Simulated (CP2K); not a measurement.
# AsH2 (SMILES [AsH2]) at GFN1-xTB

Aim: the energy change on altering one bond length of AsH2 at GFN1-xTB, from 2 runs. 

Program for the calculation: CP2K 2026.2.

1 further run of the same task is left out (set aside as unsound or not needed).

### 1 The molecule

The species is AsH2 (3 atoms), meant as a doublet with charge 0. SMILES: `[AsH2]`. Geometry: relaxed at PBE0-D4/def2-TZVP.

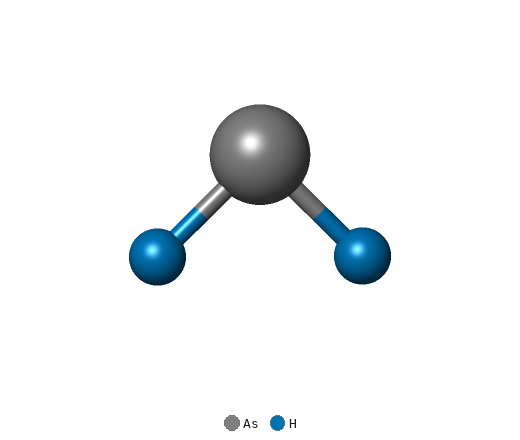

Viewed from a chosen angle; arsenic grey, hydrogen blue.

### 2 The energy at GFN1-xTB

File molecule.inp:

```
&GLOBAL
  PROJECT_NAME molecule
  RUN_TYPE ENERGY
  PRINT_LEVEL MEDIUM
&END GLOBAL

&FORCE_EVAL
  METHOD Quickstep
  &DFT
    CHARGE 0
    MULTIPLICITY 2
    UKS T
    &QS
      METHOD XTB
      EPS_DEFAULT 1.0E-10
      &XTB
        GFN_TYPE TBLITE
        &TBLITE
          METHOD GFN1
        &END TBLITE
        CHECK_ATOMIC_CHARGES F
      &END XTB
    &END QS
    &POISSON
      PERIODIC NONE
      POISSON_SOLVER ANALYTIC
    &END POISSON
    &SCF
      SCF_GUESS ATOMIC
      EPS_SCF 1.0E-06
      MAX_SCF 150
      ADDED_MOS 4
      &DIAGONALIZATION
        ALGORITHM STANDARD
      &END DIAGONALIZATION
      &MIXING
        METHOD DIRECT_P_MIXING
        ALPHA 0.4
      &END MIXING
      &SMEAR ON
        METHOD FERMI_DIRAC
        ELECTRONIC_TEMPERATURE [K] 300
        FIXED_MAGNETIC_MOMENT 1.0
      &END SMEAR
    &END SCF
    &PRINT
      &MOMENTS
        PERIODIC F
        REFERENCE COM
        MAX_MOMENT 1
      &END MOMENTS
      &MO ON
        ENERGIES T
        OCCUPATION_NUMBERS T
        NDIGITS 6
        &EACH
          QS_SCF 0
        &END EACH
        ADD_LAST NUMERIC
      &END MO
      &HIRSHFELD OFF
      &END HIRSHFELD
    &END PRINT
  &END DFT
  &SUBSYS
    &CELL
      ABC [angstrom] 11.3 11.9 10.7
      PERIODIC NONE
    &END CELL
    &COORD
      UNIT bohr
      As    -1.0833989     0.6187530    -0.5192778
      H      1.2857886     1.5037118     0.8675922
      H     -0.2023708    -2.1224648    -0.3483143
    &END COORD
    &TOPOLOGY
      &CENTER_COORDINATES
      &END CENTER_COORDINATES
    &END TOPOLOGY
  &END SUBSYS
&END FORCE_EVAL
```

The run is started by

```
OMP_NUM_THREADS=1 cp2k.psmp molecule.inp > molecule.out
```

Log, shortened:

```text
CP2K| version string:                                       CP2K version 2026.2
[...]
 GLOBAL| Method name                                                        CP2K
[...]
 GLOBAL| Run type                                                         ENERGY
[...]
                             - Atoms:                                          3
[...]
                             - Spherical basis functions:                     13
[...]
 Number of electrons:                                                          4
[...]
  *** SCF run converged in     8 steps ***
[...]
  Fermi energy:                                                -0.29240463772373
[...]
 TB_DIPOLE| Moment [Debye]         -0.26553207       0.15166205      -0.12726863
 TB_DIPOLE| Derivative [a.u.]       0.00000000       0.00000000       0.00000000
[...]
 ENERGY| Total FORCE_EVAL ( QS ) energy [hartree]             -3.386377943108786
[...]
```

Wall time 0.78 s (1 thread of Intel Xeon 6975P-C (Granite Rapids), shared host); peak memory 0.19 GiB.

### 3 The distorted shape, same level

File molecule.inp:

```
&global
  project_name molecule
  run_type ENERGY
  print_level MEDIUM
&end global

&force_eval
  method QUICKSTEP
  &dft
    multiplicity 2
    uks T
    &qs
      method XTB
      eps_default 1.0E-10
      &xtb
        gfn_type TBLITE
        &tblite
          method GFN1
        &end tblite
        check_atomic_charges F
      &end xtb
    &end qs
    # no periodic images
    &poisson
      periodic NONE
      poisson_solver ANALYTIC
    &end poisson
    # self-consistent field
    &scf
      scf_guess ATOMIC
      eps_scf 1.0E-06
      max_scf 150
      added_mos 4
      &diagonalization
        algorithm STANDARD
      &end diagonalization
      &mixing
        method DIRECT_P_MIXING
        alpha 0.4
      &end mixing
      &smear ON
        method FERMI_DIRAC
        electronic_temperature [K] 300
        fixed_magnetic_moment 1.0
      &end smear
    &end scf
    &print
      &moments
        periodic F
        reference COM
        max_moment 1
      &end moments
      &mo ON
        energies T
        occupation_numbers T
        ndigits 6
        &each
          qs_scf 0
        &end each
        add_last NUMERIC
      &end mo
      &hirshfeld OFF
      &end hirshfeld
    &end print
  &end dft
  &subsys
    &cell
      abc 12.3 12.3 11.3
      periodic NONE
    &end cell
    &coord
      UNIT bohr
      As    -2.9787167    -0.0892026    -1.6287549
      H      1.2857886     1.5037118     0.8675922
      H     -2.0976886    -2.8304205    -1.4577914
    &end coord
    &topology
      &center_coordinates
      &end center_coordinates
    &end topology
  &end subsys
&end force_eval
```

The run is started by

```
OMP_NUM_THREADS=1 cp2k.psmp molecule.inp > molecule.out
```

Log, shortened:

```text
CP2K| version string:                                       CP2K version 2026.2
[...]
 GLOBAL| Method name                                                        CP2K
[...]
 GLOBAL| Run type                                                         ENERGY
[...]
                             - Atoms:                                          3
[...]
                             - Spherical basis functions:                     13
[...]
 Number of electrons:                                                          4
[...]
  *** SCF run converged in    29 steps ***
[...]
  Fermi energy:                                                -0.36117346582372
[...]
 TB_DIPOLE| Moment [Debye]         -1.00922994      -0.34688474      -0.58740186
 TB_DIPOLE| Derivative [a.u.]       0.00000000       0.00000000       0.00000000
[...]
 ENERGY| Total FORCE_EVAL ( QS ) energy [hartree]             -3.278495031588050
[...]
```

Wall time 0.8 s (1 thread of Intel Xeon 6975P-C (Granite Rapids), shared host); peak memory 0.19 GiB.

### 4 Summary of results

At GFN1-xTB:

| quantity | value |
| --- | --- |
| first shape: total energy | -3.38638 Eh |
| first shape: dipole moment (from atomic charges alone) | 0.33 D |
| first shape: HOMO energy (highest over α and β) | -9.44 eV |
| first shape: LUMO energy (lowest over α and β) | -8.63 eV |
| first shape: dispersion energy | -0.86 kJ/mol |
| distorted shape: total energy | -3.27850 Eh |
| distorted shape: dipole moment (from atomic charges alone) | 1.22 D |
| distorted shape: HOMO energy (highest over α and β) | -10.36 eV |
| distorted shape: LUMO energy (lowest over α and β) | -9.09 eV |
| distorted shape: dispersion energy | -1.10 kJ/mol |
| energy change with the As1–H2 bond stretched from 1.526 to 2.747 Å | 2.936 eV |

**Reading.** With the As1–H2 bond stretched from 1.526 to 2.747 Å the energy rises by 2.94 eV (68 kcal/mol). The first shape isn't relaxed at this level, so the change isn't measured from a minimum. The dipole (first shape) comes from point charges on the atoms alone, without atomic dipoles, so it is partial. The dipole (distorted shape) comes from point charges on the atoms alone, without atomic dipoles, so it is partial.
